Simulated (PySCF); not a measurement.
# C3H5 (cyclopropyl) at 4 levels

We compute a comparison of 4 runs (ULC-BLYP/pc-1, URI-MP2/cc-pV(D+d)Z, USOS-MP2/6-311+G**, URI-MP2/6-311G(2df,2pd)) of C3H5 (cyclopropyl). Input form: a Python script.

The results are computed with PySCF 2.14.0.

6 further runs of the same task are left out: 1 that didn't finish, 5 set aside as unsound or not needed.

### Step 1. Starting point

The species is C3H5 (8 atoms), meant as a doublet with charge 0. As SMILES, `[CH]1CC1`. The shape is that of a PBE0-D4/def2-TZVP optimisation.

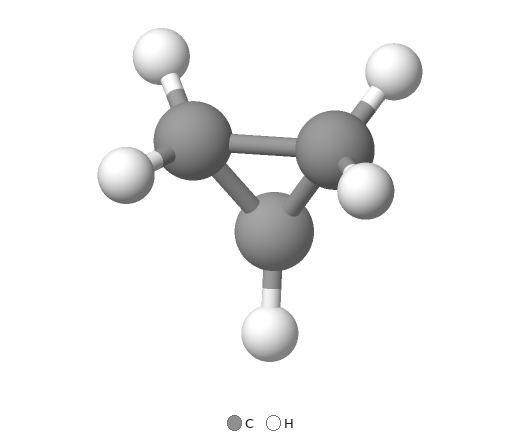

Viewed from a chosen angle; carbon grey, hydrogen white.

### Step 2. The energy at ULC-BLYP/pc-1 (sfX2C, density fitting with def2-universal-jkfit, IEF-PCM diethylether) (run 1)

File calc.py:

```python
from pyscf import gto, dft, solvent

mol = gto.M(
    atom='''
C
C 1 1.458862
C 1 1.458916 2 62.91724
H 1 1.079262 2 132.73632 3 -124.42151
H 2 1.086871 1 119.16254 4 -16.38951
H 2 1.08657 5 113.75623 1 -148.2373
H 3 1.08657 1 118.89065 4 -130.22261
H 3 1.086812 7 113.76451 1 -148.32873
''',
    basis='pc-1',
    charge=0,
    max_memory=1860,
    verbose=4,
    spin=1,
)

mf = dft.UKS(mol)
mf.xc = 'lc_blyp'
mf = mf.sfx2c1e()
mf = mf.density_fit(auxbasis='def2-universal-jkfit')
mf = mf.PCM()
mf.with_solvent.method = 'IEF-PCM'
mf.with_solvent.eps = 4.24
mf.max_cycle = 100
mf.kernel()

e_final = mf.e_tot
print('E = %.10f Eh' % e_final)
dip = mf.dip_moment()
pop, q = mf.mulliken_pop()
```

The run is started by

```bash
$ OMP_NUM_THREADS=1 python calc.py
```

What it wrote:

```text
PySCF version 2.14.0

[... 67 lines left out ...]
Solvent Energy = -0.000190807154052032
[... 13 lines left out ...]
Solvent Energy = -0.00160175445133899
[... 17 lines left out ...]
Solvent Energy = -0.0016508120071719
[... 17 lines left out ...]
Solvent Energy = -0.00164750924867505
[... 17 lines left out ...]
Solvent Energy = -0.00164758988973282
[... 9 lines left out ...]
Dipole moment(X, Y, Z, Debye):  0.39736, -0.60305,  0.24317
[... 11 lines left out ...]
charge of  7H =      0.11963  (     0.45313      0.42724 )
```

Run time: 15 s. Hardware: 1 thread of AMD EPYC 7B13 (Zen 3), shared host; peak memory 0.41 GiB.

### Step 3. A single-point energy at URI-MP2/cc-pV(D+d)Z (density fitting with def2-universal-jkfit) (run 2)

File input.py:

```python
from pyscf import gto, scf, mp

mol = gto.M(
    atom='''
C   -0.922400  -0.237300  -0.208900
C    0.037400   0.758900   0.254400
C    0.443600  -0.691200   0.028700
H   -1.570500  -0.284700  -1.070600
H    0.388600   1.518600  -0.439000
H   -0.013700   1.097500   1.285600
H    0.653200  -1.283800   0.915000
H    1.075900  -0.935200  -0.820900
''',
    max_memory=1860,
    spin=1,
    verbose=3,
    basis='cc-pv(d+d)z',
)

hf = scf.UHF(mol)
hf = hf.density_fit(auxbasis='def2-universal-jkfit')
hf.max_cycle = 100
hf.kernel()
if not hf.converged:
    hf = hf.newton().run(hf.mo_coeff, hf.mo_occ)

pt = mp.MP2(hf).density_fit().run()
etot = pt.e_tot
print('E(%s) = %.9f' % ('RI-MP2', etot))
hf.analyze()
```

The run is started by

```bash
$ OMP_NUM_THREADS=1 python input.py
```

What it wrote:

```text
converged SCF energy = -116.424390487756  <S^2> = 0.76074029  2S+1 = 2.0107116

WARN: Even tempered Gaussians are generated as DF auxbasis for  C H

E(DFUMP2) = -116.820872179905  E_corr = -0.396481692148635
E(SCS-DFUMP2) = -116.817965018411  E_corr = -0.393574530654357
E(RI-MP2) = -116.820872180
**** MO energy ****
                             alpha | beta                alpha | beta
MO #1   energy= -11.2475842098657  | -11.2359664186568  occ= 1 | 1
MO #2   energy= -11.2339288914983  | -11.2353492300671  occ= 1 | 1
MO #3   energy= -11.2333510720659  | -11.2210587906774  occ= 1 | 1
MO #4   energy= -1.15604976789086  | -1.1286873989187   occ= 1 | 1
MO #5   energy= -0.826751878426562 | -0.824128494328505 occ= 1 | 1
MO #6   energy= -0.807904353101601 | -0.755212898905341 occ= 1 | 1
MO #7   energy= -0.666015382182884 | -0.647894306346875 occ= 1 | 1
MO #8   energy= -0.638466649745756 | -0.609527805018854 occ= 1 | 1
MO #9   energy= -0.518130078415326 | -0.508920126196178 occ= 1 | 1
MO #10  energy= -0.451577575521364 | -0.430523660151381 occ= 1 | 1
[... 53 lines of this table left out ...]
MO #64  energy= 2.79833126371582   | 2.80307164495416   occ= 0 | 0
MO #65  energy= 2.90411280839397   | 2.90642723925141   occ= 0 | 0
MO #66  energy= 3.08925470987801   | 3.09092022486081   occ= 0 | 0
MO #67  energy= 3.12819168194444   | 3.14262829869459   occ= 0 | 0

To work with the spin densities directly, `use mulliken_meta_spin()` only printing them here.

 ** Mulliken spin pop alpha/beta on meta-lowdin orthogonal AOs **
 ** Mulliken Spin Density (per atom)  **
spin density of  0 C =      1.05155
spin density of  1 C =     -0.06097
spin density of  2 C =     -0.06096
spin density of  3 H =     -0.03527
spin density of  4 H =      0.02485
spin density of  5 H =      0.02798
spin density of  6 H =      0.02797
spin density of  7 H =      0.02483
 ** Mulliken pop alpha/beta on meta-lowdin orthogonal AOs **
 ** Mulliken atomic charges   ( Nelec_alpha | Nelec_beta ) **
charge of  0C =     -0.11308  (     3.58231      2.53076 )
charge of  1C =     -0.18278  (     3.06091      3.12187 )
charge of  2C =     -0.18280  (     3.06092      3.12188 )
charge of  3H =      0.10540  (     0.42966      0.46493 )
charge of  4H =      0.09026  (     0.46729      0.44245 )
charge of  5H =      0.09636  (     0.46581      0.43783 )
charge of  6H =      0.09636  (     0.46581      0.43783 )
charge of  7H =      0.09028  (     0.46728      0.44244 )
Dipole moment(X, Y, Z, Debye):  0.32285,  0.14470, -0.34828
```

Run time: 1.4 s. Hardware: 1 thread of AMD EPYC 7B13 (Zen 3), shared host; peak memory 0.15 GiB.

Run 3 isn't shown in full; the table further down has it.

### Step 4. The energy at URI-MP2/6-311G(2df,2pd) (sfX2C, density fitting) (run 4)

File input.xyz:

```xyz
8
C3H5
C     -0.922400    -0.237300    -0.208900
C      0.037400     0.758900     0.254400
C      0.443600    -0.691200     0.028700
H     -1.570500    -0.284700    -1.070600
H      0.388600     1.518600    -0.439000
H     -0.013700     1.097500     1.285600
H      0.653200    -1.283800     0.915000
H      1.075900    -0.935200    -0.820900
```

File calc.py:

```python
from pyscf import gto, scf, mp
from pyscf import df

molecule = gto.M(
    atom='input.xyz',
    spin=1,
    basis='6-311g(2df,2pd)',
    max_memory=1860,
    verbose=4,
)

myscf = scf.UHF(molecule)
myscf = myscf.sfx2c1e()
myscf = myscf.density_fit(auxbasis=df.aug_etb(molecule, beta=2.0))
myscf.init_guess = 'mod_huckel'
myscf.kernel()

pt = mp.MP2(myscf, frozen=3).density_fit().run()
etot = pt.e_tot
print('E = %.10f Eh' % etot)
```

The run is started by

```bash
$ OMP_NUM_THREADS=1 python calc.py
```

What it wrote:

```text
PySCF version 2.14.0

[... 77 lines left out ...]
Atomic HF for atom  C  converged. SCF energy = -37.3309215257852
[... 2 lines left out ...]
Atomic HF for atom  H  converged. SCF energy = -0.499809815273281
[... 63 lines left out ...]
converged SCF energy = -116.495372046899  <S^2> = 0.76134943  2S+1 = 2.0113174
[... 1 line left out ...]
******** <class 'pyscf.mp.dfump2.DFUMP2'> ********
nocc = (np.int64(9), np.int64(8)), nmo = (157, 157)
frozen orbitals 3
Default auxbasis cc-pvtz-jkfit is used for H 6-311g(2df,2pd)
Default auxbasis cc-pvtz-jkfit is used for C 6-311g(2df,2pd)
mem_avail = 1648.73  mem_blk = 0.21  auxlen = 387

E(DFUMP2) = -116.971190952062  E_corr = -0.475818905163212
E(SCS-DFUMP2) = -116.971450576675  E_corr = -0.476078529776335
E_corr(same-spin) = -0.109504795868677
E_corr(oppo-spin) = -0.366314109294535
E = -116.9711909521 Eh
```

Wall time 4.5 s (1 thread of AMD EPYC 7B13 (Zen 3), shared host); peak memory 0.27 GiB.

### Step 5. The series

```tsv
run	level	dielectric constant	integration grid	energy (Eh)	dipole moment (D) of the reference	HOMO energy (eV)	LUMO energy (eV)	wall time
1	ULC-BLYP/pc-1 (sfX2C, density fitting with def2-universal-jkfit, IEF-PCM diethylether)	4.24	3	-116.881732	0.76	-8.52	0.47	15 s
2	URI-MP2/cc-pV(D+d)Z (density fitting with def2-universal-jkfit)	–	–	-116.820872	0.50	-9.82	3.64	1.4 s
3	USOS-MP2/6-311+G** (Cartesian functions)	–	–	-116.926881	0.55	-9.85	2.18	4.2 s
4	URI-MP2/6-311G(2df,2pd) (sfX2C, density fitting)	–	–	-116.971191	0.51	-9.85	3.51	4.5 s
```

### Step 6. Summary of results

| quantity | value |
| --- | --- |
| run 4: total energy | -116.97119 Eh |
| run 4: dipole moment (Hartree–Fock density) | 0.51 D |
| run 4: HOMO energy (Hartree–Fock orbitals) (highest over α and β) | -9.85 eV |
| run 4: LUMO energy (Hartree–Fock orbitals) (lowest over α and β) | 3.51 eV |
| run 4: correlation energy (3 core orbitals frozen) | -475.8 mEh |
| run 4: ⟨S²⟩ of the reference determinant | 0.761 |

All runs together took 25 s, the longest 15 s.
